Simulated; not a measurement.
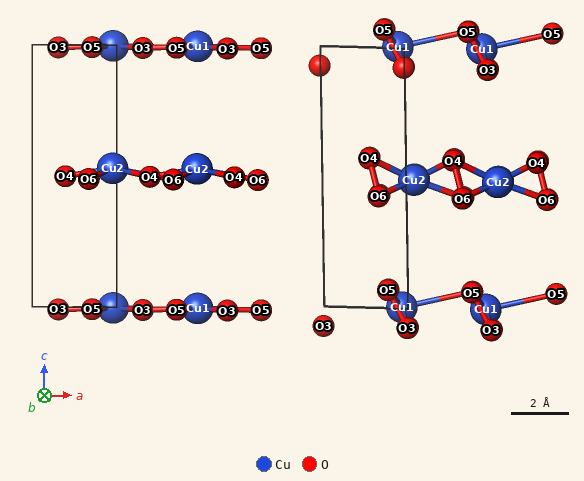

Two geometries of a crystal of CuO$_{2}$ (a generated structure, set up in P1) (coarse preliminary run), drawn at one scale. One is the start of a relaxation, the other its converged end. A ball-and-stick model of the cell of the calculation, repeated 2 × 1 × 1 with one cell outlined, seen along the b axis.

The calculation used DFT PBE, scalar-relativistic, plane waves, PAW. Set-up: plane-wave cutoff 420 eV; k-point mesh 6 × 6 × 4; occupations gaussian; smearing width 0.2 eV; no spin polarisation; cell and atoms relaxed; force threshold 0.025 eV/Å; at most 60 steps.

### Which of the two is the end point?

The right one is the relaxed one. The largest move relative to the cell is that of O3, 1.30 Å roughly along [−3 −3 −1]. Largest moves by element: O 1.30 Å, Cu 0.88 Å. The volume changes by −2.1 %, with a 3.493 → 3.460 Å (−1.0 %), b 3.535 → 3.496 Å (−1.1 %), c 9.346 → 9.291 Å (−0.6 %), α 88.6° → 87.6°, β 91.0° → 93.0°, γ 120.4° → 119.7°. Near-neighbour distances that change, for instance: Cu1–O3 1.976 → 2.873 Å, Cu2–O4 2.212 → 2.902 Å, Cu2–O6 2.069 → 2.559 Å, Cu1–O3 (another image) 2.322 → 1.909 Å. Bonds break: Cu1–O3 (1.98 → 2.87 Å), Cu2–O4 (2.21 → 2.90 Å). Bond angles that change, for instance: O3–Cu1–O3 116.9° → 132.7°, Cu1–O3–Cu1 116.9° → 132.7°, O6–Cu2–O6 115.4° → 131.2°. The space group stays P1 (No. 1). The energy falls by 3.749 eV per cell of the calculation in 17 accepted moves (18 points after the start). Largest force component: 7.4 eV/Å at the start, 0.0036 eV/Å at the end. Pressure: 11.22 GPa at the start and −0.07 GPa at the end. The SCF was repeated once at an unchanged geometry on a basis and grid sized afresh for the cell, which shifted the energy by 7.5 meV per cell of the calculation at most.

Timing: the PBE cell relaxation behind this (6 atoms in its input) took 4.6 min (wall time) on one thread of Intel Xeon 6975P-C (Granite Rapids), with a peak memory of 0.52 GiB. Command: `dft run input.yaml --threads 1 --pin off --max-ram 2560MiB --backend cpu --events-out ev --progress --plain --runs-dir out`. The host was shared, so the time is rough. The program was a development build.
